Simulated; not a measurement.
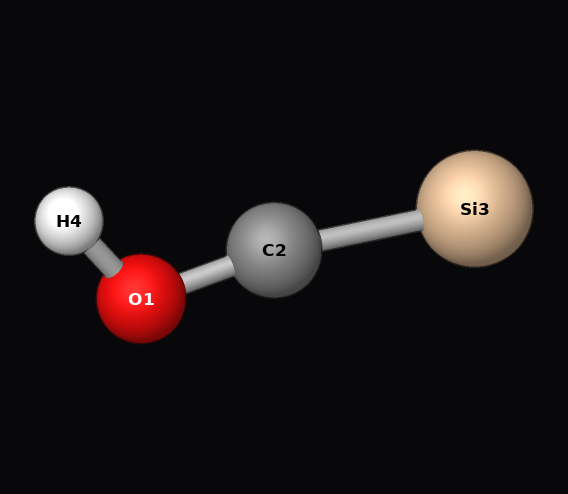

The questions are on Mulliken charges. State: charge +1, singlet. The geometry was computed by an optimisation with PBE-D4/def2-SVP. No frequency run is at hand to confirm it as a minimum. Method: RKS PBE-D4/def2-SVP.

Which atom carries the highest charge (most positive or least negative)?

Answer. Si3 (0.65 e).

And the lowest?

Answer. C2 (−0.04 e).

List the Mulliken charges.

| atom | value (e) |
| --- | --- |
| O1 | 0.09 |
| C2 | −0.04 |
| Si3 | 0.65 |
| H4 | 0.29 |

Mulliken values depend strongly on the basis set and can even reverse the polarity of a bond.

The run behind this (4 atoms in its input) needed 4.4 s on 2 threads of Arm Neoverse V2. The host was shared, and the program was a development build.
